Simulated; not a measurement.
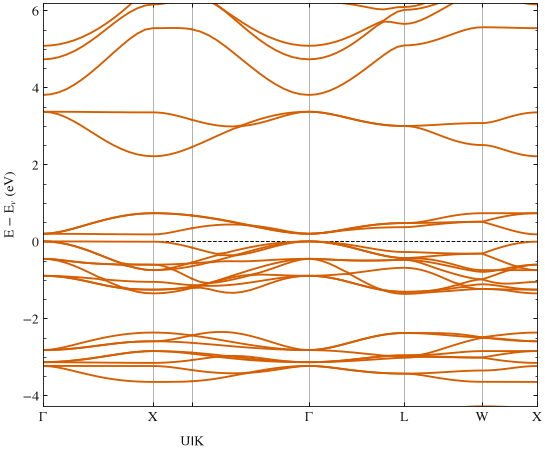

Band structure. Energies are counted from the top of the valence band.

**What lattice type does the k path imply?**

A face-centred cubic lattice: the path Γ–X–U|K–Γ–L–W–X runs through the special points of its Brillouin zone.

Structure: WI₆, space group Fm-3m, 7 atoms in the cell.

Method: DFT PBE, scalar-relativistic, plane waves, PAW, no spin polarisation, 6×6×6 k mesh, 420 eV cutoff.

**What does the band structure say about the gap?**

The material is gapped. The gap along this path is 0.18 eV, from the valence-band top at Γ to the conduction-band bottom at X; the smallest direct gap, at X, is only slightly larger at 0.19 eV.

**How many bands meet at the valence-band top?**

Three bands meet at the valence-band top at Γ: it is triply degenerate (spin aside).

**What are the direct gaps at X, Γ and L?**

The direct gaps are 0.19 eV at X, 0.20 eV at Γ and 0.65 eV at L.

**How much do the top valence band and the lowest conduction band disperse along the path?**

The top valence band spans 0.3 eV and the lowest conduction band 0.3 eV.

The structure is an invented one, so it need not be a known or stable phase. Spin-orbit coupling is left out, which matters for W and I.

Timing: the PBE single point behind this (7 atoms in its input) took 46 s on 4 threads of Intel Xeon Platinum 8259CL (Skylake/Cascade Lake), with a peak memory of 1.8 GiB. Launch command: `dft run input.yaml --threads 4 --pin off --max-ram 8192MiB --backend cpu --events-out ev --progress --plain --runs-dir out`. The host was shared, and the program was a development build.
